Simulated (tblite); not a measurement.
# Geometry relaxation of Si2H6O4 (part 1 of 2)

Si2H6O4, SMILES O[Si](O)(O)O[SiH3], computed with GFN2-xTB geometry optimisation, gas phase (tblite 0.8.0).

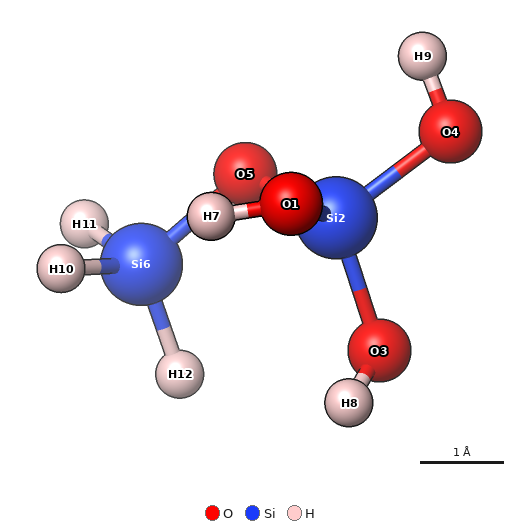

Fig. 1: The structure as given in the input (ball-and-stick view, seen at a tilt; atoms are numbered from 1 in the order of the input).

### Input file
```
{"job": {"kind": "relax", "xc": "GFN2-xTB", "basis": "xTB"}, "charge": 0, "multiplicity": 1}
O     -1.860053     0.422765    -0.850225
Si    -0.838819    -0.550003     0.148557
O     -0.092840    -1.795994    -0.781251
O     -1.901825    -1.312365     1.309233
O      0.291230     0.328363     1.060550
Si     1.664672     0.837546     0.179612
H     -1.347178     1.196497    -1.179900
H     -0.089775    -1.587841    -1.744143
H     -2.154937    -0.621421     1.955131
H      1.362913     1.934636    -0.725481
H      2.622643     1.343645     1.146750
H      2.331979    -0.242357    -0.529149
```

The first line tells a small driver script what to run in tblite; the rest is the geometry in Å.

Run on 1 CPU thread, shared host.

Run as:
```bash
OMP_NUM_THREADS=1 python <driver script> task.json out
```

### What the program printed
```
step      E/eV     max force
  0    -625.68902    3.160
  1    -626.18745    2.066
  2    -626.47887    2.737
  3    -626.56209    0.634
  4    -626.58354    0.502
  5    -626.61307    0.603
  6    -626.63821    0.501
  7    -626.66255    0.366
  8    -626.67318    0.308
  9    -626.68100    0.232
 10    -626.68816    0.232
 11    -626.69574    0.296
 12    -626.70347    0.337
 13    -626.71244    0.309
 14    -626.72145    0.245
 15    -626.72721    0.211
 16    -626.73011    0.133
 17    -626.73334    0.220
 18    -626.73799    0.271
 19    -626.74378    0.249
 20    -626.74882    0.200
 21    -626.75215    0.117
 22    -626.75440    0.128
 23    -626.75737    0.219
 24    -626.76192    0.286
 25    -626.76630    0.238
 26    -626.76906    0.121
 27    -626.77056    0.114
 28    -626.77200    0.143
 29    -626.77431    0.209
 30    -626.77729    0.207
 31    -626.77981    0.120
 32    -626.78120    0.072
 33    -626.78205    0.081
 34    -626.78299    0.138
 35    -626.78416    0.142
 36    -626.78522    0.117
 37    -626.78596    0.067
 38    -626.78645    0.055
 39    -626.78684    0.057
 40    -626.78715    0.045
 41    -626.78738    0.037
 42    -626.78763    0.034
 43    -626.78805    0.055
 44    -626.78867    0.066
 45    -626.78937    0.061
 46    -626.78992    0.060
 47    -626.79048    0.055
 48    -626.79110    0.083
 49    -626.79196    0.077
 50    -626.79301    0.155
 51    -626.79440    0.113
 52    -626.79593    0.303
 53    -626.79985    0.197
 54    -626.80479    0.347
 55    -626.81144    0.356
 56    -626.75634    1.885
 57    -626.81474    0.267
 58    -626.80433    0.861
 59    -626.81828    0.141
 60    -626.81990    0.119
 61    -626.82478    0.460
 62    -626.82945    0.125
 63    -626.83545    0.108
 64    -626.83191    0.774
 65    -626.84217    0.154
 66    -626.84413    0.091
 67    -626.84455    0.318
 68    -626.84643    0.135
 69    -626.84738    0.118
 70    -626.85537    0.510
 71    -626.85891    0.242
 72    -626.86214    0.153
 73    -626.86390    0.660
 74    -626.86808    0.238
 75    -626.87042    0.359
 76    -626.87485    0.196
 77    -626.87834    0.386
 78    -626.88296    0.392
 79    -626.88831    0.469
 80    -626.89161    0.124
 81    -626.89356    0.469
 82    -626.89615    0.204
 83    -626.89787    0.136
 84    -626.90056    0.146
 85    -626.90324    0.175
 86    -626.90690    0.118
 87    -626.90991    0.206
 88    -626.91215    0.399
 89    -626.91423    0.186
 90    -626.91623    0.070
 91    -626.91736    0.067
 92    -626.91837    0.055
 93    -626.91892    0.047
 94    -626.91966    0.100
 95    -626.92018    0.093
 96    -626.92070    0.061
 97    -626.92111    0.051
 98    -626.92151    0.053
 99    -626.92186    0.059
100    -626.92220    0.058
101    -626.92243    0.045
102    -626.92252    0.102
103    -626.92262    0.043
104    -626.92269    0.036
105    -626.92281    0.029
106    -626.92295    0.029
107    -626.92311    0.034
108    -626.92323    0.029
109    -626.92332    0.023
110    -626.92339    0.019
111    -626.92348    0.024
112    -626.92358    0.031
113    -626.92369    0.035
114    -626.92379    0.036
115    -626.92386    0.025
116    -626.92391    0.016
117    -626.92397    0.023
118    -626.92405    0.035
119    -626.92413    0.037
120    -626.92419    0.028
121    -626.92425    0.021
122    -626.92431    0.025
123    -626.92438    0.030
124    -626.92444    0.021
125    -626.92447    0.014
126    -626.92449    0.013
127    -626.92452    0.017
128    -626.92456    0.020
129    -626.92463    0.013
130    -626.92469    0.022
131    -626.92475    0.025
132    -626.92481    0.036
133    -626.92488    0.037
134    -626.92494    0.026
135    -626.92499    0.027
136    -626.92505    0.038
137    -626.92513    0.035
138    -626.92527    0.033
139    -626.92535    0.037
140    -626.92550    0.037
141    -626.92562    0.057
142    -626.92561    0.101
143    -626.92584    0.100
144    -626.92602    0.042
145    -626.92621    0.031
146    -626.92650    0.189
147    -626.92687    0.046
148    -626.92719    0.041
149    -626.91542    1.071
150    -626.92772    0.073
151    -626.92805    0.051
152    -626.91854    1.058
153    -626.92879    0.053
154    -626.92932    0.042
155    -626.91822    1.111
156    -626.92993    0.038
157    -626.93035    0.050
158    -626.92654    0.745
159    -626.93095    0.063
160    -626.93131    0.087
161    -626.93069    0.465
162    -626.93189    0.116
163    -626.93214    0.134
164    -626.93245    0.345
165    -626.93302    0.161
166    -626.93343    0.120
167    -626.93489    0.141
168    -626.93551    0.132
169    -626.93612    0.058
170    -626.93561    0.320
171    -626.93682    0.033
172    -626.93721    0.039
173    -626.93753    0.301
174    -626.93831    0.033
175    -626.93851    0.032
176    -626.93875    0.098
177    -626.93887    0.048
178    -626.93898    0.014
179    -626.93901    0.013
180    -626.93904    0.013
181    -626.93906    0.012
182    -626.93908    0.013
183    -626.93909    0.011
184    -626.93910    0.007
```

### Trajectory as extended XYZ (Å, eV, eV/Å), 28 frames, from step=0 to step=184
```
12
Properties=species:S:1:pos:R:3:forces:R:3 step=0 energy=-625.68902
O    -1.8601    0.4228   -0.8502    2.5940  -0.1500   0.9850
Si   -0.8388   -0.5500    0.1486   -1.5440  -1.6020   0.6720
O    -0.0928   -1.7960   -0.7813   -1.1020   2.3660   0.1790
O    -1.9018   -1.3124    1.3092    1.7480   2.2170  -1.4190
O     0.2912    0.3284    1.0606    0.2930  -0.3460  -2.6480
Si    1.6647    0.8375    0.1796   -0.3930  -0.2610   1.2330
H    -1.3472    1.1965   -1.1799   -0.8970  -0.8370   0.2770
H    -0.0898   -1.5878   -1.7441   -0.0690  -0.4200   1.2120
H    -2.1549   -0.6214    1.9551    0.1080  -0.8850  -0.5000
H     1.3629    1.9346   -0.7255   -0.3560   0.0660  -0.2100
H     2.6226    1.3436    1.1467   -0.1900   0.0010   0.3430
H     2.3320   -0.2424   -0.5291   -0.1910  -0.1490  -0.1250
12
Properties=species:S:1:pos:R:3:forces:R:3 step=7 energy=-626.66255
O    -1.7652    0.4203   -0.7852   -0.0450   0.1310  -0.0400
Si   -0.8557   -0.5541    0.1475   -0.0520  -0.1080  -0.1800
O    -0.1692   -1.7345   -0.7224   -0.1320  -0.0790  -0.0420
O    -1.8036   -1.2394    1.2467    0.0000   0.0840   0.2440
O     0.3414    0.3101    0.8346   -0.0430   0.1020   0.2750
Si    1.7165    0.8543    0.1862    0.1260   0.0360   0.1290
H    -1.3767    1.1938   -1.1824   -0.0260   0.0270  -0.0080
H    -0.1228   -1.6152   -1.6683   -0.0520  -0.1280   0.0640
H    -2.1583   -0.6837    1.9419    0.0650  -0.1730  -0.1450
H     1.3137    1.9111   -0.7284    0.0300   0.2750  -0.2320
H     2.5661    1.3403    1.2615   -0.1410  -0.0240   0.1370
H     2.3018   -0.2496   -0.5422    0.2700  -0.1420  -0.2010
12
Properties=species:S:1:pos:R:3:forces:R:3 step=14 energy=-626.72145
O    -1.7660    0.4590   -0.7750   -0.1100   0.0480  -0.0360
Si   -0.8549   -0.5322    0.1363   -0.1280  -0.1830  -0.1010
O    -0.2602   -1.7741   -0.7091    0.0350  -0.0390  -0.0410
O    -1.7363   -1.2488    1.2676   -0.1300   0.0380   0.1500
O     0.3498    0.3280    0.8121    0.1300   0.0160  -0.0910
Si    1.7330    0.8634    0.1661    0.1910   0.1180   0.0860
H    -1.3886    1.2277   -1.1913    0.0080   0.0100   0.0360
H    -0.1604   -1.7037   -1.6537   -0.0420  -0.0300   0.0150
H    -2.1618   -0.7238    1.9409    0.0420  -0.0320  -0.0360
H     1.3749    1.9522   -0.7688    0.0990  -0.0790   0.0650
H     2.4618    1.3196    1.3500   -0.0640  -0.0320  -0.1360
H     2.3966   -0.2139   -0.5855   -0.0310   0.1650   0.0890
12
Properties=species:S:1:pos:R:3:forces:R:3 step=21 energy=-626.75215
O    -1.8093    0.4756   -0.7654    0.0010  -0.1090  -0.0070
Si   -0.8952   -0.5589    0.1044    0.0690   0.0260   0.0450
O    -0.3222   -1.8275   -0.7155   -0.1040  -0.0100  -0.0290
O    -1.7255   -1.2462    1.2970   -0.0290   0.0110  -0.0690
O     0.3599    0.2977    0.6998    0.0530   0.0610   0.0090
Si    1.7655    0.8975    0.1772    0.0250  -0.0150  -0.0970
H    -1.3983    1.2413   -1.1592   -0.0500  -0.0520   0.0460
H    -0.2142   -1.7900   -1.6599   -0.0330  -0.0030  -0.0300
H    -2.1634   -0.7267    1.9641    0.0390   0.0600  -0.0340
H     1.4854    1.9848   -0.7803   -0.0190   0.0310   0.1110
H     2.4111    1.3269    1.4087   -0.0070   0.0250  -0.0140
H     2.4941   -0.1210   -0.5812    0.0550  -0.0260   0.0690
12
Properties=species:S:1:pos:R:3:forces:R:3 step=28 energy=-626.77200
O    -1.8404    0.4347   -0.7679    0.0310  -0.0080  -0.0330
Si   -0.8947   -0.5795    0.0879    0.0030   0.0120   0.0110
O    -0.4153   -1.8816   -0.7362    0.0220  -0.0290   0.0110
O    -1.7299   -1.2343    1.2964    0.1140   0.0010   0.0030
O     0.3873    0.2907    0.6095   -0.0270  -0.0890  -0.0250
Si    1.8121    0.9198    0.1734   -0.1170  -0.0490  -0.0660
H    -1.4440    1.2291   -1.1120   -0.0630   0.0560  -0.0360
H    -0.2800   -1.8479   -1.6772   -0.0200   0.0240  -0.0220
H    -2.1388   -0.6908    1.9615    0.0130   0.0660   0.0110
H     1.5494    2.0440   -0.7420   -0.0070  -0.0180   0.0390
H     2.3769    1.3492    1.4415    0.0470   0.0210   0.0590
H     2.6054   -0.0800   -0.5452    0.0040   0.0130   0.0480
12
Properties=species:S:1:pos:R:3:forces:R:3 step=35 energy=-626.78416
O    -1.8531    0.3974   -0.8050   -0.0080  -0.0230  -0.0140
Si   -0.8983   -0.6024    0.0581    0.0350   0.0150  -0.0030
O    -0.4766   -1.9279   -0.7591    0.0130   0.0090  -0.0320
O    -1.6769   -1.2106    1.3272    0.0060   0.0070   0.0060
O     0.4094    0.2436    0.5401   -0.0130   0.0220  -0.0220
Si    1.8270    0.9250    0.1805    0.0460   0.0250   0.1320
H    -1.5234    1.2434   -1.0909    0.0010   0.0150   0.0090
H    -0.3462   -1.8811   -1.7010   -0.0090  -0.0210  -0.0080
H    -2.0968   -0.6279    1.9518    0.0080   0.0200   0.0280
H     1.5780    2.0782   -0.6945   -0.0350  -0.0190  -0.0500
H     2.3559    1.3622    1.4706   -0.0450  -0.0360  -0.0080
H     2.6891   -0.0464   -0.4880   -0.0010  -0.0130  -0.0380
12
Properties=species:S:1:pos:R:3:forces:R:3 step=42 energy=-626.78763
O    -1.8620    0.3749   -0.8281   -0.0010   0.0010  -0.0180
Si   -0.8955   -0.6109    0.0382   -0.0150  -0.0080  -0.0230
O    -0.5158   -1.9502   -0.7764    0.0280  -0.0070   0.0140
O    -1.6407   -1.1862    1.3443   -0.0120  -0.0100   0.0000
O     0.4246    0.2315    0.4801   -0.0210   0.0060   0.0240
Si    1.8465    0.9337    0.1976    0.0200   0.0150  -0.0020
H    -1.5666    1.2481   -1.0660    0.0040   0.0060   0.0170
H    -0.3929   -1.9211   -1.7203   -0.0180   0.0120   0.0160
H    -2.0658   -0.5926    1.9560    0.0330   0.0040  -0.0080
H     1.5960    2.0827   -0.6826    0.0010   0.0170  -0.0180
H     2.3192    1.3565    1.5125   -0.0250  -0.0210   0.0000
H     2.7409   -0.0129   -0.4658    0.0090  -0.0160  -0.0010
12
Properties=species:S:1:pos:R:3:forces:R:3 step=49 energy=-626.79196
O    -1.8452    0.3525   -0.8717    0.0450   0.0490  -0.0400
Si   -0.8907   -0.6142    0.0311   -0.0170   0.0110  -0.0090
O    -0.4602   -1.9423   -0.7744    0.0050   0.0000  -0.0060
O    -1.6549   -1.1834    1.3313   -0.0060   0.0480  -0.0200
O     0.4011    0.2564    0.4981    0.0300   0.0090   0.0210
Si    1.8356    0.9313    0.2005   -0.0060  -0.0520  -0.0540
H    -1.5784    1.2539   -1.0320   -0.0430  -0.0540   0.0180
H    -0.4233   -1.9109   -1.7254   -0.0190  -0.0360  -0.0140
H    -2.0045   -0.5618    1.9635    0.0070  -0.0480   0.0350
H     1.5847    2.0679   -0.6985    0.0330   0.0100   0.0350
H     2.2930    1.3273    1.5269    0.0190   0.0410   0.0000
H     2.7306   -0.0232   -0.4596   -0.0480   0.0230   0.0330
12
Properties=species:S:1:pos:R:3:forces:R:3 step=56 energy=-626.75634
O    -1.7245    0.2763   -1.1280   -0.2630   1.7640   0.6100
Si   -0.8575   -0.6229   -0.0787   -0.0470  -0.0520   0.1670
O    -0.4784   -2.0009   -0.8259   -0.0820   0.1050  -0.3130
O    -1.6271   -1.0502    1.2807   -0.2070   0.0050   0.0830
O     0.4241    0.2509    0.3877    0.2220   0.0340  -0.0530
Si    1.8744    0.9452    0.2298   -0.1380   0.0450   0.1520
H    -1.8617    1.2306   -0.8622    0.1770  -1.7430  -0.5970
H    -0.7228   -2.0727   -1.7529    0.0880  -0.0030   0.3600
H    -1.7237   -0.4907    2.0523    0.1600  -0.1020  -0.3280
H     1.7028    2.1466   -0.5976    0.0300  -0.0840  -0.0770
H     2.1457    1.3461    1.6110    0.1100  -0.0260  -0.0030
H     2.8366   -0.0049   -0.3264   -0.0500   0.0590  -0.0020
12
Properties=species:S:1:pos:R:3:forces:R:3 step=63 energy=-626.83545
O    -1.6915    0.3053   -1.1073   -0.0010   0.0330   0.0420
Si   -0.8555   -0.5988   -0.0389   -0.0260  -0.0020   0.0680
O    -0.3760   -1.9276   -0.8142   -0.0010   0.0450   0.0350
O    -1.7145   -1.0778    1.2478   -0.0580  -0.0200  -0.0890
O     0.3865    0.2839    0.5205    0.0520   0.0090   0.0210
Si    1.8362    0.9372    0.2291   -0.0010  -0.0470   0.0240
H    -1.8061    1.2305   -0.9087   -0.0750  -0.0160  -0.0570
H    -0.6426   -2.0207   -1.7240   -0.0120  -0.0380  -0.0210
H    -1.7439   -0.5618    2.0479    0.0640   0.0010  -0.0310
H     1.6533    2.0980   -0.6507   -0.0020  -0.0400  -0.0280
H     2.2370    1.3540    1.5698    0.0620   0.0010   0.0150
H     2.7050   -0.0688   -0.3817   -0.0020   0.0740   0.0210
12
Properties=species:S:1:pos:R:3:forces:R:3 step=70 energy=-626.85537
O    -1.6231    0.3430   -1.1608   -0.0420   0.1150   0.0170
Si   -0.8378   -0.5554   -0.0536   -0.0600  -0.0240   0.0070
O    -0.3312   -1.8849   -0.8183    0.0300   0.0970  -0.0690
O    -1.8019   -1.0072    1.1709    0.0610   0.2740   0.4260
O     0.3927    0.2848    0.5998    0.0010  -0.0260  -0.0400
Si    1.8395    0.9367    0.2656   -0.0570  -0.0620  -0.1590
H    -1.9476    1.2144   -0.9374    0.0620  -0.1920  -0.0060
H    -0.6967   -2.0836   -1.6781    0.0360   0.0490   0.1070
H    -1.6374   -0.6628    2.0546   -0.0590  -0.2020  -0.4140
H     1.6613    2.0655   -0.6553   -0.0390  -0.0010   0.0200
H     2.3029    1.3859    1.5722   -0.0090  -0.0260   0.0700
H     2.6673   -0.0831   -0.3698    0.0750  -0.0020   0.0400
12
Properties=species:S:1:pos:R:3:forces:R:3 step=77 energy=-626.87834
O    -1.6519    0.3390   -1.1960    0.0140   0.1360   0.0430
Si   -0.8500   -0.5278   -0.0815    0.0600  -0.0490   0.0450
O    -0.3018   -1.8475   -0.8297   -0.0240  -0.0430  -0.1370
O    -1.8409   -0.8974    1.1489    0.0510   0.1620   0.3470
O     0.4115    0.2598    0.5684    0.0000   0.0170  -0.0180
Si    1.8586    0.9225    0.2660    0.0230   0.0170   0.0670
H    -2.0414    1.1666   -0.9227   -0.0120  -0.0660  -0.0750
H    -0.7447   -2.1094   -1.6337    0.0520  -0.0250   0.0560
H    -1.5483   -0.6887    2.0379   -0.1050  -0.1550  -0.2330
H     1.6372    2.0425   -0.6509    0.0390   0.0380   0.0030
H     2.2866    1.3474    1.6041   -0.0640  -0.0140  -0.0950
H     2.7732   -0.0535   -0.3212   -0.0340  -0.0200  -0.0040
```
